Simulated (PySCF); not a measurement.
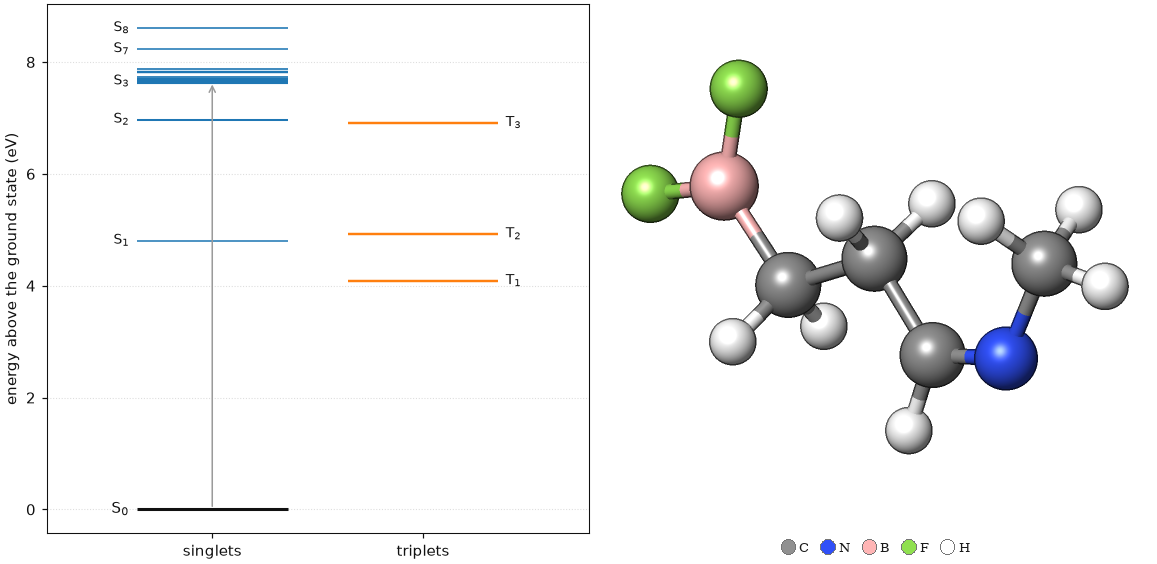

State diagram of C₄H₈BF₂N, SMILES C/N=C\CCB(F)F. Vertical TDDFT excitations, ωB97X-D/def2-SVPD in PySCF 2.14.0, at a GFN2-xTB geometry (no frequency check), gas phase. Triplets in the Tamm-Dancoff approximation; only the lowest 8 singlets and 3 triplets were computed. Thicker singlet lines are brighter; the arrow marks the brightest.

### How many of the triplet levels drawn lie below S1?

1 of 3 (T1 4.08 eV, T2 4.92 eV, T3 6.91 eV; S1 4.81 eV).

### What is the vertical gap between S1 and T1?

0.72 eV: S1 at 4.81 eV, T1 at 4.08 eV.

### What character does the calculation give T1?

Mainly HOMO → LUMO (78 %).

Known limits of this run: the tight-binding geometry is rougher than a DFT one and adds to the error; one conformer of a flexible molecule; core orbitals are frozen in the response.

Time and hardware: the TDDFT wB97X-D/def2-SVPD run behind this (16 atoms in its input) needed 99 s on one thread of Intel Xeon at 2.7 GHz, with a peak memory of 0.96 GiB. The host was shared with other jobs.
